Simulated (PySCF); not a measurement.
C6H13ClSi

```xyz
21

C     2.8785   -0.2298    0.0362
C     1.4509   -0.7687    0.0470
C     0.4544    0.3459   -0.1728
C    -0.1890    1.0592    0.9704
C    -1.0302    0.1884    0.0675
Si   -2.1886    0.9892   -1.1993
C    -1.5429   -1.0926    0.6594
Cl   -1.7621   -2.3192   -0.6239
H     3.0123    0.5047    0.8275
H     3.5921   -1.0364    0.1871
H     3.0968    0.2492   -0.9158
H     1.2669   -1.2633    1.0021
H     1.3375   -1.5155   -0.7435
H     0.7144    0.9607   -1.0290
H    -0.3157    2.1305    0.9224
H     0.0108    0.6941    1.9685
H    -3.5554    0.9288   -0.6783
H    -1.7641    2.3819   -1.3554
H    -2.0819    0.2900   -2.4770
H    -2.5259   -0.9508    1.1116
H    -0.8678   -1.5292    1.3948
```

Geometry: GFN2-xTB.

Level of theory: PBE0/pcSseg-1, SCF density, gas phase, non-relativistic in PySCF.

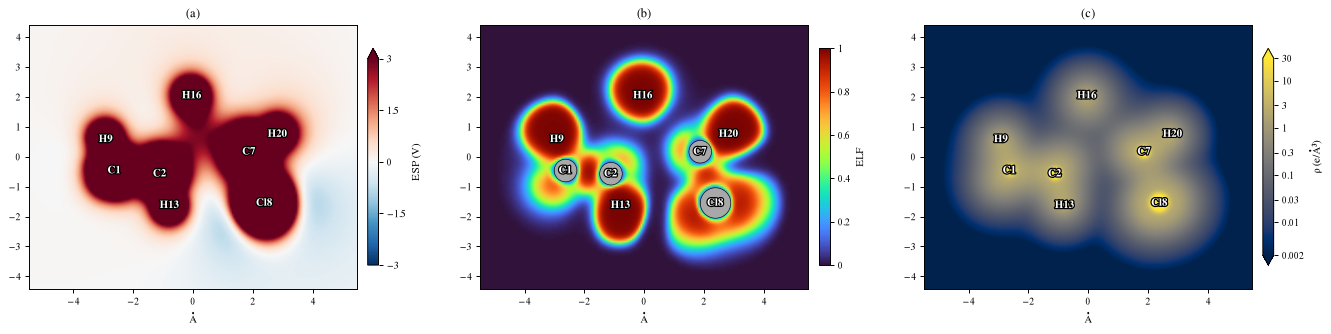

Figure 1. (a) molecular electrostatic potential; (b) ELF; (c) electron density on the plane of atoms Cl8, C7 and H20. Grey discs cover the atomic cores in the ELF map.

**Interpret the plot.**

- Atoms in the plane: C, Cl and H.
- C–Cl (1.79 Å): ρ is about 1.3 e/Å³ halfway; the ELF peaks at about 0.90 between the atoms, as expected for a covalent bond.
- C–H (1.09 Å): ρ at the midpoint is about 2 e/Å³; the ELF climbs to about 1 towards the hydrogen, as it does in any bond to H: an ordinary covalent bond to hydrogen.
- The ELF also peaks beside Cl8, away from the bonds: lone-pair regions.
- In this plane, outside the dense part of the molecule, the potential is most negative (−0.8 V) near Cl8.

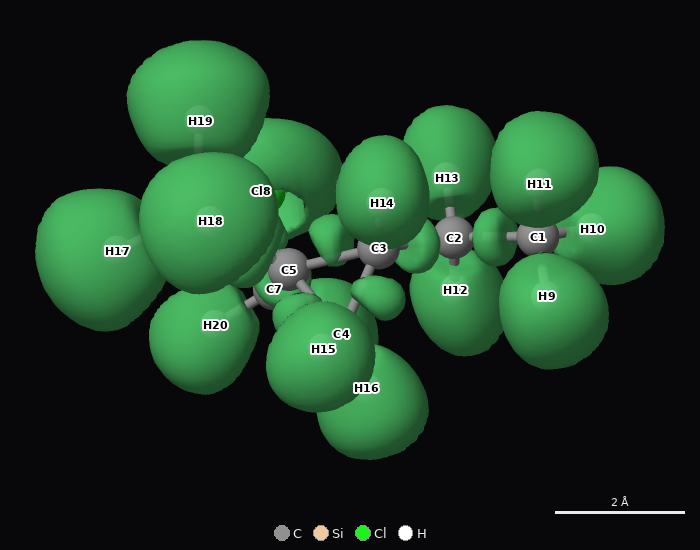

Figure 2. Isosurface of the electron localisation function at 0.8 (green), seen from one side. Only the valence region is drawn (cores and ρ < 0.01 e/Å³ removed).

**Where are the electrons localised?**

The surface consists of six regions between bonded C–C atoms (shared pairs), one region between bonded C–Cl atoms (shared pairs), one region between bonded C–Si atoms (shared pairs), 13 regions around hydrogen nuclei and one ring or bowl of non-bonding electrons around Cl. Profiles from the grid: C–C (1.49 Å): the ELF peaks at about 0.90 between the atoms; a covalent bond.

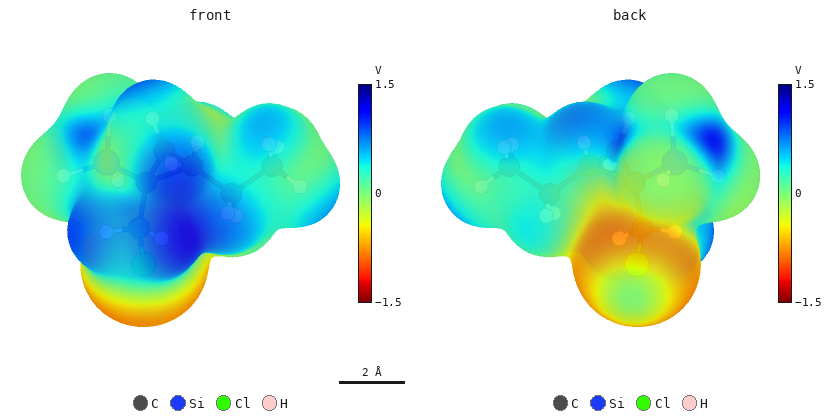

Figure 3. The molecular electrostatic potential painted on the density surface at 0.002 e/bohr³, seen from the front and from behind; the colour scale runs from red (negative) to blue (positive).

**Describe the electrostatic potential map.**

The most negative region (about −0.8 V, or −18 kcal/mol for a unit charge) lies over Cl8, the most positive (about +1.1 V, or +25 kcal/mol for a unit charge) over Si6 and H21.

Timing: the PBE0/pcSseg-1 NMR shielding run behind this (21 atoms in its input) needed 61 s of wall time on one thread of Arm Neoverse V1, with a peak memory of 1 GiB. The host was shared with other jobs.
